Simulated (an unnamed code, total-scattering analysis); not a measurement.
**From S(Q) to neighbour shells**

The sample: aqueous ZnCl2 (30 H2O, 2 Zn2+ and 4 Cl-; O 31.2, H 62.5, Zn 2.1, Cl 4.2 atom %) at 380 K, fixed volume (mean pressure 0.6 GPa), ρ₀ = 0.0946 Å⁻³. The data come from ab initio molecular dynamics with the unnamed code (revPBE-D3(BJ), plane waves, PAW default files, Langevin thermostat, no spin, fixed volume, H with the mass of D). The average runs over 0.47 ps of 96 atoms, so shells between rare elements are rough. Mean temperature 397 K, largest m.s.d. 1.16 Å², energy drift -2 meV an atom (last third less first, no steady trend), Langevin friction 10 ps⁻¹; the first quarter of the run is discarded. Preparation: last frame of a classical run of this cell, a melt at this density, then 0.3 ps at 380 K with a cheaper basis and a friction of 10 ps⁻¹ (mean temperature of the first stage 391 K), too short to forget the start in full. So short a stretch relaxes bonds and nearest shells but still remembers its start. It is a liquid as far as so short a run tells.

The totals are in Faber–Ziman form. Below 4 Å⁻¹ the partials are summed on the cell's own reciprocal vectors (from 0.62 Å⁻¹) and folded with a Gaussian of σ = 0.14 Å⁻¹; above it they are transforms of g(r) out to 6.8 Å, tapered over the last 40 %. The fold lowers sharp peaks, and with so few vectors their positions are good to about 0.1 Å⁻¹. X-rays take neutral-atom form factors, neutrons coherent lengths (O 5.8037, H 6.6681, Zn 5.68, Cl 9.5792 fm). Hydrogen is taken as deuterium. G(r) = 4πrρ₀[g(r) − 1] carries the resolution of a Lorch-windowed transform up to 20 Å⁻¹. The patterns are simulated, not measured. The cell is small: beyond half the box only the part of each shell inside it is counted, and low-Q values rest on few vectors.

```tsv
Q (Å⁻¹)	X-ray	neutron
0.6	0.10	0.31
0.9	-0.04	0.25
1.2	-0.18	0.31
1.5	0.11	0.59
1.8	0.38	1.40
2.1	0.51	1.63
2.4	1.21	1.63
2.7	1.52	1.27
3.0	1.14	0.81
3.3	1.34	0.81
3.6	1.19	0.84
3.9	1.06	0.85
4.2	0.95	0.85
4.5	0.89	0.81
4.8	0.73	0.80
5.1	0.58	0.82
5.4	0.71	0.87
5.7	1.07	0.91
6.0	1.33	0.94
6.3	1.35	0.97
6.6	1.20	1.01
6.9	0.96	1.03
7.2	0.76	1.05
7.5	0.76	1.08
7.8	0.92	1.12
8.1	1.03	1.15
8.4	1.04	1.15
8.7	1.07	1.13
9.0	1.13	1.10
9.3	1.10	1.07
9.6	0.99	1.03
9.9	0.92	0.97
10.2	0.93	0.92
10.5	0.96	0.89
10.8	0.97	0.87
11.1	0.98	0.87
11.4	1.02	0.88
11.7	1.05	0.91
12.0	1.06	0.94
```

G(r):

X-ray, r (Å) and value: 0.6 -0.41, 0.7 -0.41, 0.8 -0.39, 0.9 -0.38, 1.0 -0.46, 1.1 -0.64, 1.2 -0.88, 1.3 -1.12, 1.4 -1.37, 1.5 -1.59, 1.6 -1.78, 1.7 -2.05, 1.8 -2.31, 1.9 -2.13, 2.0 -1.08, 2.1 0.62, 2.2 2.32, 2.3 3.09, 2.4 2.28, 2.5 0.55, 2.6 -0.80, 2.7 -1.18, 2.8 -0.90, 2.9 -0.39, 3.0 0.31, 3.1 1.06, 3.2 1.52, 3.3 1.54, 3.4 1.06, 3.5 0.30, 3.6 -0.38, 3.7 -0.72, 3.8 -0.83, 3.9 -0.83, 4.0 -0.60, 4.1 -0.13, 4.2 0.33, 4.3 0.53, 4.4 0.31, 4.5 -0.12, 4.6 -0.34, 4.7 -0.15, 4.8 0.21, 4.9 0.35, 5.0 0.15, 5.1 -0.16, 5.2 -0.36, 5.3 -0.31, 5.4 0.04, 5.5 0.59, 5.6 1.17, 5.7 1.44, 5.8 1.16, 5.9 0.49, 6.0 -0.17

neutron, r (Å) and value: 0.6 -0.76, 0.7 -0.92, 0.8 0.20, 0.9 2.25, 1.0 2.96, 1.1 1.37, 1.2 -0.82, 1.3 -1.57, 1.4 -0.95, 1.5 -0.30, 1.6 -0.30, 1.7 -0.77, 1.8 -1.25, 1.9 -1.41, 2.0 -1.23, 2.1 -1.00, 2.2 -0.84, 2.3 -0.73, 2.4 -0.68, 2.5 -0.63, 2.6 -0.49, 2.7 -0.29, 2.8 -0.11, 2.9 0.09, 3.0 0.35, 3.1 0.59, 3.2 0.76, 3.3 0.87, 3.4 0.92, 3.5 0.89, 3.6 0.78, 3.7 0.65, 3.8 0.53, 3.9 0.43, 4.0 0.31, 4.1 0.15, 4.2 -0.02, 4.3 -0.15, 4.4 -0.21, 4.5 -0.23, 4.6 -0.22, 4.7 -0.19, 4.8 -0.14, 4.9 -0.10, 5.0 -0.12, 5.1 -0.14, 5.2 -0.08, 5.3 0.01, 5.4 0.06, 5.5 0.06, 5.6 0.08, 5.7 0.11, 5.8 0.12, 5.9 0.11, 6.0 0.10

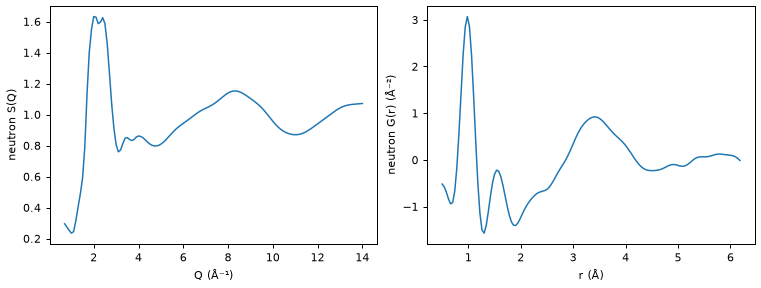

Q: Assign the low-r maxima. Which coordination numbers can be read off, and what are they?

Each pair enters with the weight ci cj fi fj (2 − δij)/⟨f⟩², taking f = Z for X-rays at Q = 0: H–H 0.02 / 0.41; O–H 0.16 / 0.36; O–O 0.31 / 0.08; O–Cl 0.18 / 0.03; O–Zn 0.16 / 0.01; H–Cl 0.04 / 0.08; Zn–Cl 0.04 / 0.00; H–Zn 0.04 / 0.02 (X-ray / neutron).

| radiation | maximum (Å) | G (Å⁻²) | pairs that make it (share of the curvature of G, each pair at the same resolution) |
| --- | --- | --- | --- |
| X-ray | 2.30 | 3.09 | Zn–Cl 86 %, O–Zn 13 % |
| X-ray | 3.25 | 1.59 | O–Cl 88 % |
| X-ray | 4.30 | 0.53 | Zn–Cl 61 %, O–Cl 13 % |
| neutron | 0.98 | 3.07 | O–H 100 % |
| neutron | 1.55 | -0.22 | H–H 100 % |
| neutron | 3.41 | 0.92 | O–H 66 %, O–Cl 28 % |

The first neutron peak is mostly one pair, so its area estimates the neighbours: ∫ r [G + 4πρ₀r] dr from 0.53 to 1.26 Å is 1.15, and times c(H)/weight = 0.625/0.358 gives 2.0 H around each O; the count from the coordinates is 2.00.

From the coordinates:

```csv
pair,first peak (Å),g there,first minimum (Å),g there,neighbours,kind
O–H,0.98,29.0,1.26,0.00,"2.0 H per O, 1.0 O per H",within molecules
H–H,1.55,3.4,1.82,0.14,1.0,within molecules
O–Zn,2.10,8.5,2.68,0.02,"0.3 Zn per O, 4.5 O per Zn",between molecules
H–Cl,2.28,2.0,2.88,0.61,"0.3 Cl per H, 4.7 H per Cl",between molecules
Zn–Cl,2.33,27.2,2.98,0.00,"1.5 Cl per Zn, 0.8 Zn per Cl",between molecules
O–O,2.73,2.3,3.58,0.97,5.3,between molecules
O–Cl,3.22,4.2,4.02,0.44,"1.1 Cl per O, 8.5 O per Cl",between molecules
```

Distances within molecules give the sharpest pair functions, and with hydrogen they rule the neutron S(Q) at high Q: O–H 0.98 Å and H–H 1.55 Å (first peaks only). Between molecules or ions, shells with a clear end include O–Zn at 2.10 Å (0.3 Zn per O, 4.5 O per Zn) and Zn–Cl at 2.33 Å (1.5 Cl per Zn, 0.8 Zn per Cl). Zn holds 4.5 O and 1.5 Cl in its first shell, 6.0 in all; contact pairs exchange slowly and may come from the start. On the last frame 80 % of the H on O, N or F point at an acceptor of another molecule or at an anion within hydrogen-bond range (2.35 Å to O, N, F; 2.85 Å to Cl, Br, I).

Wall times in the study that this comes from, which may hold more runs than are used here (unnamed code, revPBE-D3(BJ), ZnH30Cl2O15, 96 atoms, k-mesh 1×1×1), all on 4 threads of Arm Neoverse V1, shared host:

| run | cutoff | wall time |
| --- | --- | --- |
| dynamics stopped short of 324 steps | 320 eV | 17 min |
| dynamics of 630 steps | 420 eV | 52 min |

[Logs are printed without paths, hosts, clocks, repeated set-up lines and the standing remarks that a program may print on its own settings, such as how far it seeks lower states.]
